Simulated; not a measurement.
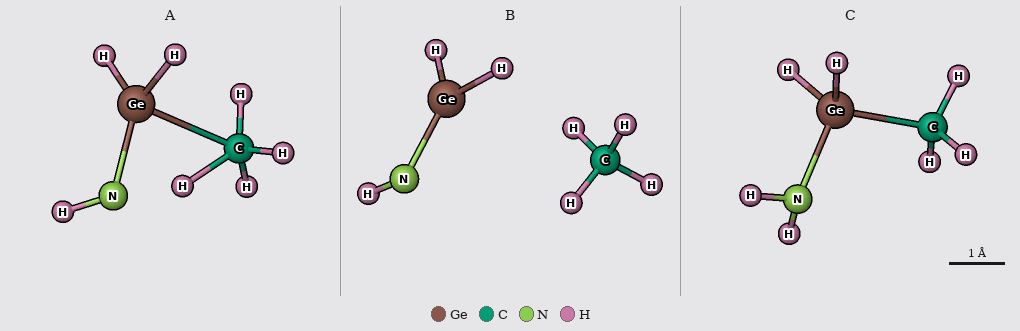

Three geometries of CH$_{7}$GeN: a saddle point and the two minima that it joins, in shuffled order. A ball-and-stick model, seen at a tilt. Sticks join atoms that are closer than about 1.2 times the sum of their covalent radii (a little more with hydrogen).

Stationary points at PBE0-D4/def2-TZVP, single-point energies with CCSD(T)/CBS, B3LYP-D4, wB97M-V (def2-TZVPP where no basis is named). The energies are electronic, without zero-point or thermal terms, and both ends are the minima reached downhill from the saddle, with any fragments still in contact. CCSD(T)/CBS stands for a frozen-core estimate: MP2 correlation extrapolated from def2-TZVPP and def2-QZVPP, CCSD(T) minus MP2 from the smaller set.

Question: Which frame is the transition state, what reaction does it lead through, and what barrier is to be expected?

Answer: Frame A is the saddle point. Counted by bonded pieces, C holds CH₇GeN and B holds CH₄ + GeH₃N. From C over the saddle to B, a bond forms: C–H (3.30 → 1.32 → 1.09 Å). Bonds break: C–Ge (1.95 → 2.25 → 3.56 Å), H–N (1.01 → 1.53 → 3.52 Å). The saddle has one imaginary mode, 1626i cm⁻¹. With CCSD(T)/CBS the barrier is 3.86 eV from C and 1.84 eV from B, and B lies 2.02 eV above C.

```csv
level,barrier from C (eV),barrier from B (eV),B less C (eV)
CCSD(T)/CBS,3.86,1.84,2.02
B3LYP-D4,3.80,1.85,1.95
wB97M-V,3.88,1.73,2.16
```

Against CCSD(T)/CBS, wB97M-V comes closest on the barrier from C (+0.02 eV) and B3LYP-D4 misses most (−0.06 eV).

Wall-clock times with 10 atoms in the input, where recorded: B3LYP-D4/def2-TZVPP (3 runs), 1.5 to 1.8 s each; wB97M-V/def2-TZVPP (3 runs), 5.5 to 6 s each; PBE0-D4/def2-TZVP vibrational analysis (3 runs), 64 to 69 s each. They ran on 4 threads of Arm Neoverse V1. Launch command: `dft run in.yaml --threads 4 --pin off --events-out ev --progress --plain --max-ram 9574MiB`. The times give a sense of scale, and aren't a controlled comparison. The hosts were shared with other jobs. The program was a development build.
